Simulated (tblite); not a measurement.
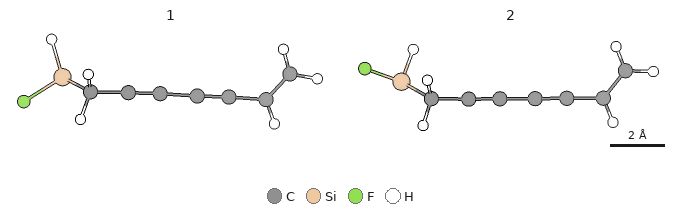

Two geometries of C$_{7}$H$_{6}$FSi (multiplicity 2), drawn at one scale. One is the start of a relaxation, the other its converged end. A ball-and-stick model, seen face on.

Level of theory: GFN2-xTB geometry optimisation, gas phase in tblite. 

Which of the two is the end point?

Answer. Structure 2 is the relaxed one. The largest move after the best rigid fit is that of the F atom, 1.40 Å. Largest moves by element: F 1.40 Å, H 1.15 Å, C 0.26 Å, Si 0.17 Å. Near-neighbour distances that change, for instance: C–C 1.423 → 1.352 Å, F–Si 1.701 → 1.632 Å, C–Si 1.849 → 1.919 Å, C–H 1.120 → 1.094 Å. Bond angles that change, for instance: Si–C–H 114.6° → 107.0°, Si–C–H 105.5° → 111.2°, C–C–H 117.2° → 121.6°. Among other motions, groups turn about C–Si by about 55°. The energy falls by 0.379 eV in 113 geometry steps. The run took 0.71 s on 1 thread of Arm Neoverse V2 (shared host).
